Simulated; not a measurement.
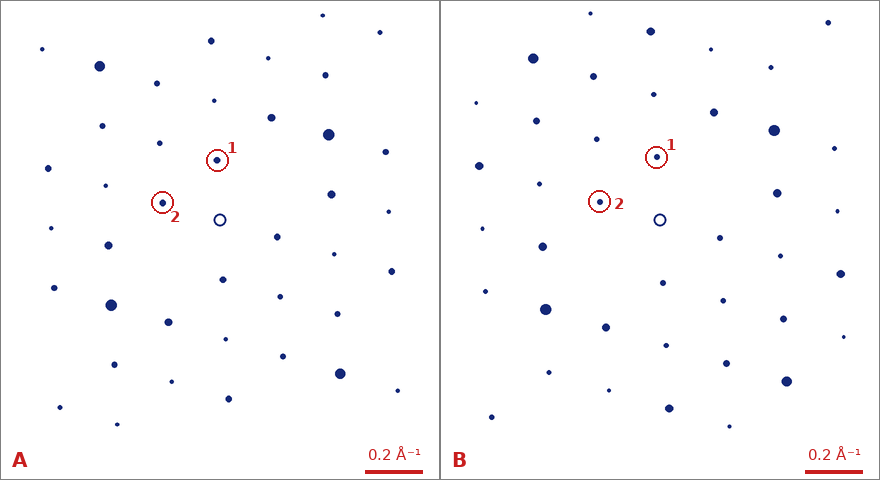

Kinematic electron diffraction patterns (200 kV, B = 0.5 Å², same scale) along [100] of the run's own cell, for the start and the end of one relaxation of Zn2CO4 with the program, DFT, PAW plane waves, pbesol. k mesh 6×6×6. The start is a generated model structure, and the relaxation ends in the nearest stationary point of its symmetry, not necessarily the ground state. Spot 1 is 0 0 -1 and spot 2 is 0 1 0 in both.

Start structure:

```yaml
crystal:
  lattice:
    - [0.00000, 4.08152, 4.08152]
    - [4.08152, 0.00000, 4.08152]
    - [4.08152, 4.08152, 0.00000]
  atoms:
    - { symbol: C, position: [0.12500, 0.12500, 0.12500] }
    - { symbol: C, position: [0.87500, 0.87500, 0.87500] }
    - { symbol: Zn, position: [0.50000, 0.50000, 0.50000] }
    - { symbol: Zn, position: [0.00000, 0.50000, 0.50000] }
    - { symbol: Zn, position: [0.50000, 0.50000, 0.00000] }
    - { symbol: Zn, position: [0.50000, 0.00000, 0.50000] }
    - { symbol: O, position: [0.24660, 0.24660, 0.24660] }
    - { symbol: O, position: [0.23980, 0.75340, 0.75340] }
    - { symbol: O, position: [0.24660, 0.24660, 0.76020] }
    - { symbol: O, position: [0.75340, 0.23980, 0.75340] }
    - { symbol: O, position: [0.76020, 0.24660, 0.24660] }
    - { symbol: O, position: [0.75340, 0.75340, 0.75340] }
    - { symbol: O, position: [0.24660, 0.76020, 0.24660] }
    - { symbol: O, position: [0.75340, 0.75340, 0.23980] }
```

**Which pattern belongs to the start structure, and which to the relaxed one?**

A is the start: its cell gives d(1) = 4.713 Å, d(2) = 4.713 Å and an angle of 70.5°. B is the relaxed structure, with d(1) = 4.478 Å (-5.0 %), d(2) = 4.478 Å (-5.0 %) and 70.5°.

**Name reflections whose intensity changes strongly on relaxation.**

0 1 -2 goes from 5.2 to 12 % of the strongest spot; 0 0 1 goes from 11 to 5.9 % of the strongest spot.

**Summarise the relaxation behind the change.**

The volume changed by -14.2 % to 8.33 Å³ an atom; with the mean shift removed, the atoms moved by up to 0.21 Å relative to the cell; the space group stayed Fd-3m (No. 227); the free energy fell by 480 meV an atom. Relaxed cell: a = 5.485 Å, b = 5.485 Å, c = 5.485 Å, α = 60.00°, β = 60.00°, γ = 60.00°.

Run time: the run behind this (14 atoms in its input) took 1.8 min on 2 threads of Arm Neoverse V2, with a peak memory of 0.52 GiB. Command: `dft run input.yaml --threads 2 --pin off --max-ram 3584MiB --backend cpu --events-out ev --progress --plain --runs-dir out`. The host was shared, and the program was a development build.
